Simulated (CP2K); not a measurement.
# Near-edge X-ray absorption of maleimide by TDDFT, part 2 of 2

Where do the core excitations of maleimide lie (N K edge), and which settings decide that?

CP2K 2026.2; core excitations of maleimide by linear-response TDDFT with core-valence separation.

So far. Step 4 (GW2X correction, N K edge): Against PBEh(45%) in aug-cc-pVDZ, the leading line moves by +4.94 eV, to 404.17 eV. Step 5 (Another functional, N K edge): Against PBEh(45%) in aug-cc-pVDZ, the leading line moves by +2.40 eV, to 401.63 eV; the strength of N3's goes from 0.0292 to 0.0314. The next line of N3 over the strength cut lies 0.04 eV higher, against 0.33.

## (6) GW2X on another functional, N K edge

Level of this step: core excitations by linear-response TDDFT with core-valence separation, all-electron GAPW, BHandHLYP, GW2X correction of the core level (CP2K).

Changed: functional from PBEh(45%) to BHandHLYP and GW2X switched on. The orbitals of the earlier run with this functional and basis are copied in, so most of the SCF is skipped.

run.inp reads:

```
&GLOBAL
  PROJECT mol
  RUN_TYPE ENERGY
  PRINT_LEVEL LOW
  PREFERRED_DIAG_LIBRARY SCALAPACK
&END GLOBAL
&FORCE_EVAL
  &DFT
    BASIS_SET_FILE_NAME EMSL_BASIS_SETS
    POTENTIAL_FILE_NAME POTENTIAL
    AUTO_BASIS RI_XAS MEDIUM
    CHARGE 0
    &MGRID
      CUTOFF 300
      REL_CUTOFF 50
      NGRIDS 5
    &END MGRID
    &QS
      METHOD GAPW
    &END QS
    &POISSON
      PERIODIC NONE
      PSOLVER WAVELET
    &END POISSON
    &SCF
      SCF_GUESS RESTART
      EPS_SCF 1.0E-07
      MAX_SCF 60
    &END SCF
    &XC
      &XC_FUNCTIONAL
        &HYB_GGA_XC_BHANDHLYP
        &END HYB_GGA_XC_BHANDHLYP
      &END XC_FUNCTIONAL
      &HF
        FRACTION 0.5
        &MEMORY
          MAX_MEMORY 3600
        &END MEMORY
      &END HF
    &END XC
    &XAS_TDP
      &DONOR_STATES
        DEFINE_EXCITED BY_INDEX
        ATOM_LIST 3
        STATE_TYPES 1s
        N_SEARCH 7
        LOCALIZE
      &END DONOR_STATES
      TAMM_DANCOFF T
      N_EXCITED 30
      GRID N 150 200
      &KERNEL
        RI_REGION 3
        &XC_FUNCTIONAL
          &HYB_GGA_XC_BHANDHLYP
          &END HYB_GGA_XC_BHANDHLYP
        &END XC_FUNCTIONAL
        &EXACT_EXCHANGE
          FRACTION 0.5
        &END EXACT_EXCHANGE
      &END KERNEL
      &GW2X
      &END GW2X
    &END XAS_TDP
    &LOCALIZE
    &END LOCALIZE
  &END DFT
  &SUBSYS
    &CELL
      ABC 13 13 13
      PERIODIC NONE
    &END CELL
    &TOPOLOGY
      &CENTER_COORDINATES
      &END CENTER_COORDINATES
    &END TOPOLOGY
    &COORD
      O     2.415673   -0.358120    0.129954
      C     1.207104   -0.187351    0.064408
      N     0.544221    1.045887    0.129388
      C    -0.844243    0.883995    0.020930
      O    -1.675532    1.779056    0.041169
      C    -1.065313   -0.594511   -0.122584
      C     0.123458   -1.216673   -0.098123
      H     1.010499    1.940794    0.237422
      H    -2.061286   -1.015979   -0.225978
      H     0.345419   -2.277097   -0.176586
    &END COORD
    &KIND O
      BASIS_SET aug-cc-pVDZ
      POTENTIAL ALL
    &END KIND
    &KIND C
      BASIS_SET aug-cc-pVDZ
      POTENTIAL ALL
    &END KIND
    &KIND N
      BASIS_SET aug-cc-pVDZ
      POTENTIAL ALL
    &END KIND
    &KIND H
      BASIS_SET aug-cc-pVDZ
      POTENTIAL ALL
    &END KIND
  &END SUBSYS
&END FORCE_EVAL
```

On the command line:

```
$ OMP_NUM_THREADS=2 cp2k.psmp -i run.inp -o run.out
```

Numbers of over 12 decimals in the logs are rounded to 6 here.

What it wrote:

```text
 [... SCF ...]
 Total energy:                                              -359.283798
 [...]
  # Start of calculations for donor state of type 1s for atom   3 of kind N
    The following localized MO(s) have been associated with the donor state(s)
    based on the overlap with the components of a minimal STO basis:
                                             Spin   MO index     overlap(sum)
                                                1          3          0.99332
[...]
4                        0.000014
      Final GW2X shift for this donor MO (eV):   2.083357
    Calculations done:
    First singlet XAS excitation energy (eV):                401.501510
    Ionization potentials for XPS (GW2X):                    406.937124
  !===========================================================================!
  !     End of TDDFPT driven X-rays absorption spectroscopy calculations      !
  !===========================================================================!
 ENERGY| Total FORCE_EVAL ( QS ) energy [hartree]           -357.436154
```

The job ended after 21 s (2 threads of Arm Neoverse V2, shared host; peak memory 2 GiB; 36 s of CPU time).

The closing ENERGY line (-357.436 Ha) differs from the SCF total energy (-359.284 Ha); it is printed after the GW2X step and isn't used here.

Against PBEh(45%) in aug-cc-pVDZ, the leading line moves by +4.48 eV, to 403.71 eV. The next line of N3 over the strength cut lies 0.05 eV higher, against 0.33.

```tsv
atom	GW2X shift (eV)	core ionisation energy (eV)	leading line (eV)	term value (eV)
N3	2.08	406.94	403.71	3.23
```

## (7) Another basis, N K edge

Changed: basis from aug-cc-pVDZ to 6-311G**.

run.inp reads:

```
&GLOBAL
  PROJECT mol
  RUN_TYPE ENERGY
  PRINT_LEVEL LOW
  PREFERRED_DIAG_LIBRARY SCALAPACK
&END GLOBAL
&FORCE_EVAL
  &DFT
    BASIS_SET_FILE_NAME EMSL_BASIS_SETS
    POTENTIAL_FILE_NAME POTENTIAL
    AUTO_BASIS RI_XAS MEDIUM
    CHARGE 0
    &MGRID
      CUTOFF 300
      REL_CUTOFF 50
      NGRIDS 5
    &END MGRID
    &QS
      METHOD GAPW
    &END QS
    &POISSON
      PERIODIC NONE
      PSOLVER WAVELET
    &END POISSON
    &SCF
      SCF_GUESS ATOMIC
      EPS_SCF 1.0E-07
      MAX_SCF 60
    &END SCF
    &XC
      &XC_FUNCTIONAL
        &HYB_GGA_XC_PBEH
          _BETA 0.45
        &END HYB_GGA_XC_PBEH
      &END XC_FUNCTIONAL
      &HF
        FRACTION 0.45
        &MEMORY
          MAX_MEMORY 3600
        &END MEMORY
      &END HF
    &END XC
    &XAS_TDP
      &DONOR_STATES
        DEFINE_EXCITED BY_INDEX
        ATOM_LIST 3
        STATE_TYPES 1s
        N_SEARCH 7
        LOCALIZE
      &END DONOR_STATES
      TAMM_DANCOFF T
      N_EXCITED 30
      GRID N 150 200
      &KERNEL
        RI_REGION 3
        &XC_FUNCTIONAL
          &HYB_GGA_XC_PBEH
            _BETA 0.45
          &END HYB_GGA_XC_PBEH
        &END XC_FUNCTIONAL
        &EXACT_EXCHANGE
          FRACTION 0.45
        &END EXACT_EXCHANGE
      &END KERNEL
    &END XAS_TDP
    &LOCALIZE
    &END LOCALIZE
  &END DFT
  &SUBSYS
    &CELL
      ABC 13 13 13
      PERIODIC NONE
    &END CELL
    &TOPOLOGY
      &CENTER_COORDINATES
      &END CENTER_COORDINATES
    &END TOPOLOGY
    &COORD
      O     2.415673   -0.358120    0.129954
      C     1.207104   -0.187351    0.064408
      N     0.544221    1.045887    0.129388
      C    -0.844243    0.883995    0.020930
      O    -1.675532    1.779056    0.041169
      C    -1.065313   -0.594511   -0.122584
      C     0.123458   -1.216673   -0.098123
      H     1.010499    1.940794    0.237422
      H    -2.061286   -1.015979   -0.225978
      H     0.345419   -2.277097   -0.176586
    &END COORD
    &KIND O
      BASIS_SET 6-311G**
      POTENTIAL ALL
    &END KIND
    &KIND C
      BASIS_SET 6-311G**
      POTENTIAL ALL
    &END KIND
    &KIND N
      BASIS_SET 6-311G**
      POTENTIAL ALL
    &END KIND
    &KIND H
      BASIS_SET 6-311G**
      POTENTIAL ALL
    &END KIND
  &END SUBSYS
&END FORCE_EVAL
```

What it wrote:

```text
 [... SCF ...]
 Total energy:                                              -359.130930
 [...]
  # Start of calculations for donor state of type 1s for atom   3 of kind N
    The following localized MO(s) have been associated with the donor state(s)
    based on the overlap with the components of a minimal STO basis:
                                             Spin   MO index     overlap(sum)
                                                1          3          0.99901
    The next best overlap for spin 1 is 0.00000 for MO with index    1
    Mulliken population analysis retricted to the associated MO(s) yields:
                                                  Spin  MO index     charge
                                                     1         3      1.000
    Calculations done:
    First singlet XAS excitation energy (eV):                396.399586
  !===========================================================================!
  !     End of TDDFPT driven X-rays absorption spectroscopy calculations      !
  !===========================================================================!
 ENERGY| Total FORCE_EVAL ( QS ) energy [hartree]           -359.130930
```

Run time: 38 s. Hardware: 2 threads; peak memory 1.4 GiB.

Against PBEh(45%) in aug-cc-pVDZ, the leading line moves by -0.19 eV, to 399.04 eV; the strength of N3's goes from 0.0292 to 0.0315. The next line of N3 over the strength cut lies 0.44 eV higher, against 0.33.

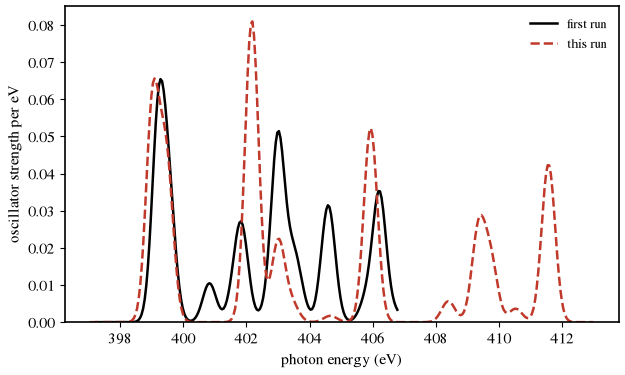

This run beside the first.

## (8) Full TDDFT, N K edge

Changed: the Tamm–Dancoff approximation dropped. The orbitals of the earlier run with this functional and basis are copied in, so most of the SCF is skipped.

run.inp reads:

```
&GLOBAL
  PROJECT mol
  RUN_TYPE ENERGY
  PRINT_LEVEL LOW
  PREFERRED_DIAG_LIBRARY SCALAPACK
&END GLOBAL
&FORCE_EVAL
  &DFT
    BASIS_SET_FILE_NAME EMSL_BASIS_SETS
    POTENTIAL_FILE_NAME POTENTIAL
    AUTO_BASIS RI_XAS MEDIUM
    CHARGE 0
    &MGRID
      CUTOFF 300
      REL_CUTOFF 50
      NGRIDS 5
    &END MGRID
    &QS
      METHOD GAPW
    &END QS
    &POISSON
      PERIODIC NONE
      PSOLVER WAVELET
    &END POISSON
    &SCF
      SCF_GUESS RESTART
      EPS_SCF 1.0E-07
      MAX_SCF 60
    &END SCF
    &XC
      &XC_FUNCTIONAL
        &HYB_GGA_XC_PBEH
          _BETA 0.45
        &END HYB_GGA_XC_PBEH
      &END XC_FUNCTIONAL
      &HF
        FRACTION 0.45
        &MEMORY
          MAX_MEMORY 3600
        &END MEMORY
      &END HF
    &END XC
    &XAS_TDP
      &DONOR_STATES
        DEFINE_EXCITED BY_INDEX
        ATOM_LIST 3
        STATE_TYPES 1s
        N_SEARCH 7
        LOCALIZE
      &END DONOR_STATES
      TAMM_DANCOFF F
      N_EXCITED 30
      GRID N 150 200
      &KERNEL
        RI_REGION 3
        &XC_FUNCTIONAL
          &HYB_GGA_XC_PBEH
            _BETA 0.45
          &END HYB_GGA_XC_PBEH
        &END XC_FUNCTIONAL
        &EXACT_EXCHANGE
          FRACTION 0.45
        &END EXACT_EXCHANGE
      &END KERNEL
    &END XAS_TDP
    &LOCALIZE
    &END LOCALIZE
  &END DFT
  &SUBSYS
    &CELL
      ABC 13 13 13
      PERIODIC NONE
    &END CELL
    &TOPOLOGY
      &CENTER_COORDINATES
      &END CENTER_COORDINATES
    &END TOPOLOGY
    &COORD
      O     2.415673   -0.358120    0.129954
      C     1.207104   -0.187351    0.064408
      N     0.544221    1.045887    0.129388
      C    -0.844243    0.883995    0.020930
      O    -1.675532    1.779056    0.041169
      C    -1.065313   -0.594511   -0.122584
      C     0.123458   -1.216673   -0.098123
      H     1.010499    1.940794    0.237422
      H    -2.061286   -1.015979   -0.225978
      H     0.345419   -2.277097   -0.176586
    &END COORD
    &KIND O
      BASIS_SET aug-cc-pVDZ
      POTENTIAL ALL
    &END KIND
    &KIND C
      BASIS_SET aug-cc-pVDZ
      POTENTIAL ALL
    &END KIND
    &KIND N
      BASIS_SET aug-cc-pVDZ
      POTENTIAL ALL
    &END KIND
    &KIND H
      BASIS_SET aug-cc-pVDZ
      POTENTIAL ALL
    &END KIND
  &END SUBSYS
&END FORCE_EVAL
```

What it wrote:

```text
 [... SCF ...]
 Total energy:                                              -359.098944
 [...]
  # Start of calculations for donor state of type 1s for atom   3 of kind N
    The following localized MO(s) have been associated with the donor state(s)
    based on the overlap with the components of a minimal STO basis:
                                             Spin   MO index     overlap(sum)
                                                1          3          0.99336
    The next best overlap for spin 1 is 0.00000 for MO with index    1
    Mulliken population analysis retricted to the associated MO(s) yields:
                                                  Spin  MO index     charge
                                                     1         3      0.993
    Calculations done:
    First singlet XAS excitation energy (eV):                396.789934
  !===========================================================================!
  !     End of TDDFPT driven X-rays absorption spectroscopy calculations      !
  !===========================================================================!
 ENERGY| Total FORCE_EVAL ( QS ) energy [hartree]           -359.098944
```

Run time: 20 s. Hardware: 2 threads; peak memory 1.9 GiB.

Against PBEh(45%) in aug-cc-pVDZ, the leading lines stay where they were.

## (9) Scalar relativity, N K edge

Changed: relativity from none to ZORA.

run.inp reads:

```
&GLOBAL
  PROJECT mol
  RUN_TYPE ENERGY
  PRINT_LEVEL LOW
  PREFERRED_DIAG_LIBRARY SCALAPACK
&END GLOBAL
&FORCE_EVAL
  &DFT
    BASIS_SET_FILE_NAME EMSL_BASIS_SETS
    POTENTIAL_FILE_NAME POTENTIAL
    AUTO_BASIS RI_XAS MEDIUM
    CHARGE 0
    &MGRID
      CUTOFF 300
      REL_CUTOFF 50
      NGRIDS 5
    &END MGRID
    &QS
      METHOD GAPW
    &END QS
    &POISSON
      PERIODIC NONE
      PSOLVER WAVELET
    &END POISSON
    &SCF
      SCF_GUESS ATOMIC
      EPS_SCF 1.0E-07
      MAX_SCF 60
    &END SCF
    &RELATIVISTIC
      METHOD ZORA
      ZORA_TYPE MP
      TRANSFORMATION ATOM
    &END RELATIVISTIC
    &XC
      &XC_FUNCTIONAL
        &HYB_GGA_XC_PBEH
          _BETA 0.45
        &END HYB_GGA_XC_PBEH
      &END XC_FUNCTIONAL
      &HF
        FRACTION 0.45
        &MEMORY
          MAX_MEMORY 3600
        &END MEMORY
      &END HF
    &END XC
    &XAS_TDP
      &DONOR_STATES
        DEFINE_EXCITED BY_INDEX
        ATOM_LIST 3
        STATE_TYPES 1s
        N_SEARCH 7
        LOCALIZE
      &END DONOR_STATES
      TAMM_DANCOFF T
      N_EXCITED 30
      GRID N 150 200
      &KERNEL
        RI_REGION 3
        &XC_FUNCTIONAL
          &HYB_GGA_XC_PBEH
            _BETA 0.45
          &END HYB_GGA_XC_PBEH
        &END XC_FUNCTIONAL
        &EXACT_EXCHANGE
          FRACTION 0.45
        &END EXACT_EXCHANGE
      &END KERNEL
    &END XAS_TDP
    &LOCALIZE
    &END LOCALIZE
  &END DFT
  &SUBSYS
    &CELL
      ABC 13 13 13
      PERIODIC NONE
    &END CELL
    &TOPOLOGY
      &CENTER_COORDINATES
      &END CENTER_COORDINATES
    &END TOPOLOGY
    &COORD
      O     2.415673   -0.358120    0.129954
      C     1.207104   -0.187351    0.064408
      N     0.544221    1.045887    0.129388
      C    -0.844243    0.883995    0.020930
      O    -1.675532    1.779056    0.041169
      C    -1.065313   -0.594511   -0.122584
      C     0.123458   -1.216673   -0.098123
      H     1.010499    1.940794    0.237422
      H    -2.061286   -1.015979   -0.225978
      H     0.345419   -2.277097   -0.176586
    &END COORD
    &KIND O
      BASIS_SET aug-cc-pVDZ
      POTENTIAL ALL
    &END KIND
    &KIND C
      BASIS_SET aug-cc-pVDZ
      POTENTIAL ALL
    &END KIND
    &KIND N
      BASIS_SET aug-cc-pVDZ
      POTENTIAL ALL
    &END KIND
    &KIND H
      BASIS_SET aug-cc-pVDZ
      POTENTIAL ALL
    &END KIND
  &END SUBSYS
&END FORCE_EVAL
```

What it wrote:

```text
 [... SCF ...]
 Total energy:                                              -359.363921
 [...]
  # Start of calculations for donor state of type 1s for atom   3 of kind N
    The following localized MO(s) have been associated with the donor state(s)
    based on the overlap with the components of a minimal STO basis:
                                             Spin   MO index     overlap(sum)
                                                1          3          0.98904
    The next best overlap for spin 1 is 0.00000 for MO with index    1
    Mulliken population analysis retricted to the associated MO(s) yields:
                                                  Spin  MO index     charge
                                                     1         3      0.989
    Calculations done:
    First singlet XAS excitation energy (eV):                397.342705
  !===========================================================================!
  !     End of TDDFPT driven X-rays absorption spectroscopy calculations      !
  !===========================================================================!
 ENERGY| Total FORCE_EVAL ( QS ) energy [hartree]           -359.363921
```

Elapsed: 62 s, on 2 threads; peak memory 1.9 GiB.

Against PBEh(45%) in aug-cc-pVDZ, the leading line moves by +0.55 eV, to 399.78 eV.

## (10) Another input, N K edge

In this try the input is made faulty on purpose, to show what that does.

run.inp reads:

```
&GLOBAL
  PROJECT mol
  RUN_TYPE ENERGY
  PRINT_LEVEL LOW
  PREFERRED_DIAG_LIBRARY SCALAPACK
&END GLOBAL
&FORCE_EVAL
  &DFT
    BASIS_SET_FILE_NAME EMSL_BASIS_SETS
    POTENTIAL_FILE_NAME POTENTIAL
    AUTO_BASIS RI_XAS MEDIUM
    CHARGE 0
    &MGRID
      CUTOFF 300
      REL_CUTOFF 50
      NGRIDS 5
    &END MGRID
    &QS
      METHOD GAPW
    &END QS
    &POISSON
      PERIODIC NONE
      PSOLVER WAVELET
    &END POISSON
    &SCF
      SCF_GUESS ATOMIC
      EPS_SCF 1.0E-07
      MAX_SCF 60
    &END SCF
    &XC
      &XC_FUNCTIONAL
        &HYB_GGA_XC_PBEH
          _BETA 0.45
        &END HYB_GGA_XC_PBEH
      &END XC_FUNCTIONAL
      &HF
        FRACTION 0.45
        &MEMORY
          MAX_MEMORY 3600
        &END MEMORY
      &END HF
    &END XC
    &XAS_TDP
      &DONOR_STATES
        DEFINE_EXCITED BY_INDEX
        ATOM_LIST 3
        STATE_TYPES 1s
        N_SEARCH 7
        LOCALIZE
      &END DONOR_STATES
      TAMM_DANCOFF T
      N_EXCITED 30
      GRID N 150 200
      &KERNEL
        RI_REGION 3
        &XC_FUNCTIONAL
          &HYB_GGA_XC_PBEH
            _BETA 0.45
          &END HYB_GGA_XC_PBEH
        &END XC_FUNCTIONAL
        &EXACT_EXCHANGE
          FRACTION 0.45
        &END EXACT_EXCHANGE
      &END KERNEL
    &END XAS_TDP
    &LOCALIZE
    &END LOCALIZE
  &END DFT
  &SUBSYS
    &CELL
      ABC 7 7 7
      PERIODIC NONE
    &END CELL
    &TOPOLOGY
      &CENTER_COORDINATES
      &END CENTER_COORDINATES
    &END TOPOLOGY
    &COORD
      O     2.415673   -0.358120    0.129954
      C     1.207104   -0.187351    0.064408
      N     0.544221    1.045887    0.129388
      C    -0.844243    0.883995    0.020930
      O    -1.675532    1.779056    0.041169
      C    -1.065313   -0.594511   -0.122584
      C     0.123458   -1.216673   -0.098123
      H     1.010499    1.940794    0.237422
      H    -2.061286   -1.015979   -0.225978
      H     0.345419   -2.277097   -0.176586
    &END COORD
    &KIND O
      BASIS_SET aug-cc-pVDZ
      POTENTIAL ALL
    &END KIND
    &KIND C
      BASIS_SET aug-cc-pVDZ
      POTENTIAL ALL
    &END KIND
    &KIND N
      BASIS_SET aug-cc-pVDZ
      POTENTIAL ALL
    &END KIND
    &KIND H
      BASIS_SET aug-cc-pVDZ
      POTENTIAL ALL
    &END KIND
  &END SUBSYS
&END FORCE_EVAL
```

What it wrote:

```text
 [... SCF ...]
 *** WARNING in pw/ps_wavelet_methods.F:234 :: Density non-zero on the ***
 *** edges of the unit cell: wrong results in WAVELET solver           ***
 *** WARNING in pw/ps_wavelet_methods.F:234 :: Density non-zero on the ***
 *** edges of the unit cell: wrong results in WAVELET solver           ***
 *** WARNING in pw/ps_wavelet_methods.F:234 :: Density non-zero on the ***
 *** edges of the unit cell: wrong results in WAVELET solver           ***
 *** WARNING in pw/ps_wavelet_methods.F:234 :: Density non-zero on the ***
[...]
Mulliken population analysis retricted to the associated MO(s) yields:
                                                  Spin  MO index     charge
                                                     1         3      0.993
    Calculations done:
    First singlet XAS excitation energy (eV):                396.459520
  !===========================================================================!
  !     End of TDDFPT driven X-rays absorption spectroscopy calculations      !
  !===========================================================================!
 ENERGY| Total FORCE_EVAL ( QS ) energy [hartree]           -359.104306
[key lines of the parts left out:]
Total energy:                                              -359.104306
```

Run time: 40 s. Hardware: 2 threads; peak memory 1.4 GiB; 73 s of CPU time.

The input has a fault: the box is far too small for the diffuse states. For N3 the rule picks another line of the list in the two runs, so no shift is given.

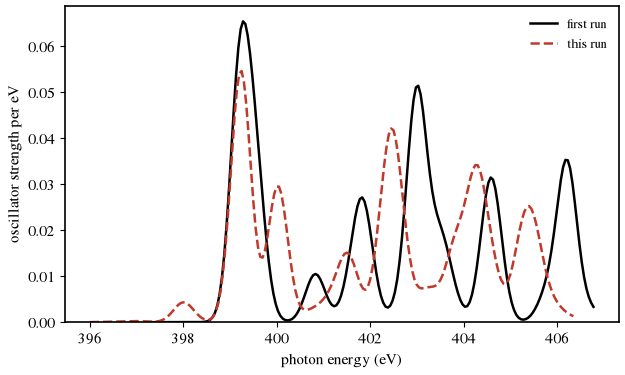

This run beside the first.

## (11) The N K edge level by level

```tsv
level	exact exchange (%)	N3 (eV)
PBEh(45%)	45	399.23
BHandHLYP	50	401.63
PBEh(45%) + GW2X	45	404.17
BHandHLYP + GW2X	50	403.71
```

Leading lines.

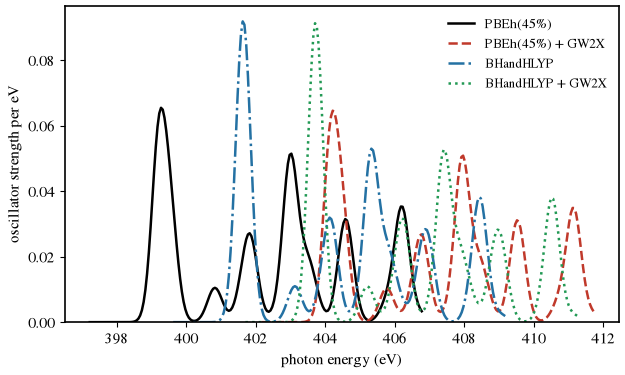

The spectrum at each level.

## (12) Outcome

| Quantity | Value |
| --- | --- |
| N 1s ionisation energy, PBEh(45%) + GW2X | N3 407.15 eV |
| N K edge, leading lines, PBEh(45%) + GW2X | N3 404.17 eV |

What this shows: ZORA raises the N K line by 0.55 eV in this basis. With GW2X the ionisation energy of N3 follows the functional less (407.15 and 406.94 eV) than the term value does (2.98 and 3.23 eV). At the N K edge the leading line of N3 moves from 399.2 eV (PBEh(45%)) to 401.6 eV (BHandHLYP); with GW2X it lies at 404.2 eV (PBEh(45%)) and 403.7 eV (BHandHLYP). Lines are vertical, at one geometry, with no vibrational structure. GW2X ionisation energies and lines can be off by 1 to 2 eV either way, and a good line position may hide errors that cancel. These values hold no scalar relativity, about 0.2 eV for N 1s. Rydberg lines, and the discretised continuum above threshold, depend on the basis and the box.

[Banner, clock and machine lines of the logs are left out without a mark of their own.]

[Logs are printed without paths, hosts, clocks, repeated set-up lines and the standing remarks that a program may print on its own settings, such as how far it seeks lower states.]

[Hosts, paths, dates, database ids (printed as entryN), source tags and the programs' standing remarks are cut or masked in the printed files.]
